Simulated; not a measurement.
# How the atoms sit in LaH₃

LaH₃, trigonal, space group R32 (No. 155), with a = 4.980 Å and c = 9.372 Å. Cell and atoms were relaxed with PBE.

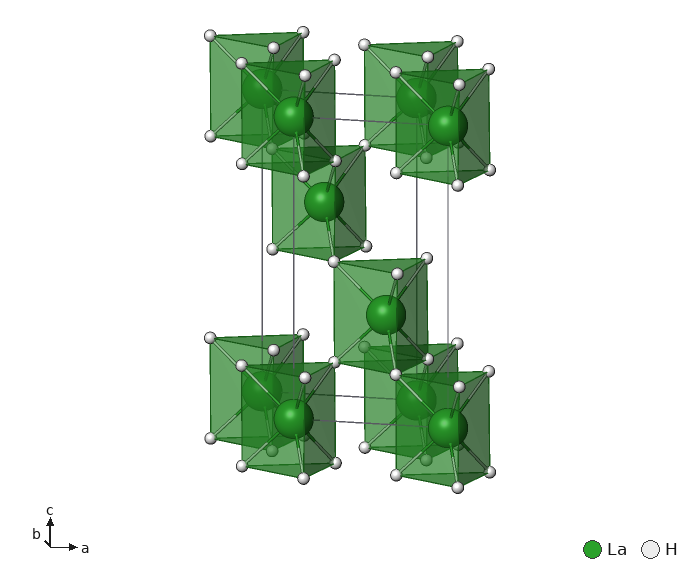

The La atoms sit inside the shaded polyhedra. The frame is the conventional cell. Atoms beyond the cell are drawn where they complete the neighbours of those inside.

Each La has six H neighbours, 2.29 Å away, at the corners of a trigonal prism. The LaH₆ trigonal prisms share corners with one another. Each H is bound to two La. Taken together, the bonds run through the whole crystal in three dimensions.

With 3 formula units in a cell of 201.3 Å³ the density is 3.51 g/cm³. This arrangement was built for the calculation; it isn't taken from a measured crystal.

Measured cost: 3 s on 4 threads of Arm Neoverse V2, shared host (cell relaxation, PBE, LaH3, 4 atoms, k-mesh 6×6×6, cutoff 420 eV).
